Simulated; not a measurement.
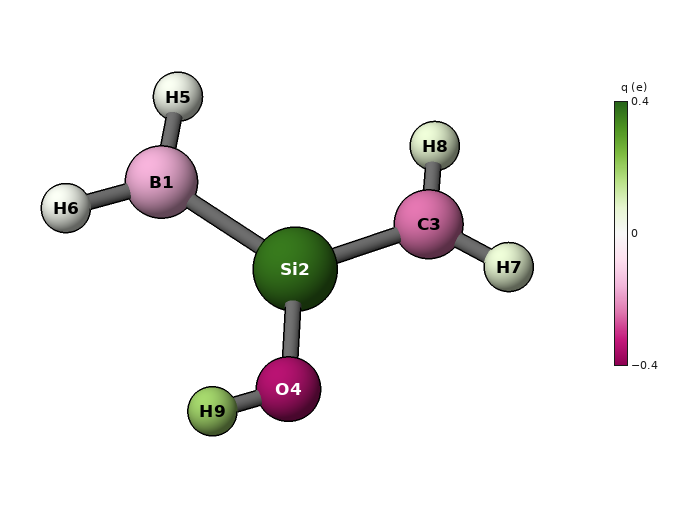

Atoms are coloured by their Mulliken charges. The computed structure is the end point of a PBE-D4/def2-SVP optimisation. No frequency run is at hand to confirm it as a minimum. Method: RKS PBE-D4/def2-SVP.

List the Mulliken charges.

```
atom  value (e)
  B1      −0.17
 Si2       0.37
  C3      −0.24
  O4      −0.35
  H5       0.03
  H6       0.02
  H7       0.08
  H8       0.08
  H9       0.19
```

Mulliken values depend strongly on the basis set and can even reverse the polarity of a bond.

Run time: the run behind this (9 atoms in its input) took 53 s on 2 threads of Arm Neoverse V1. The host was shared, and the program was a development build.
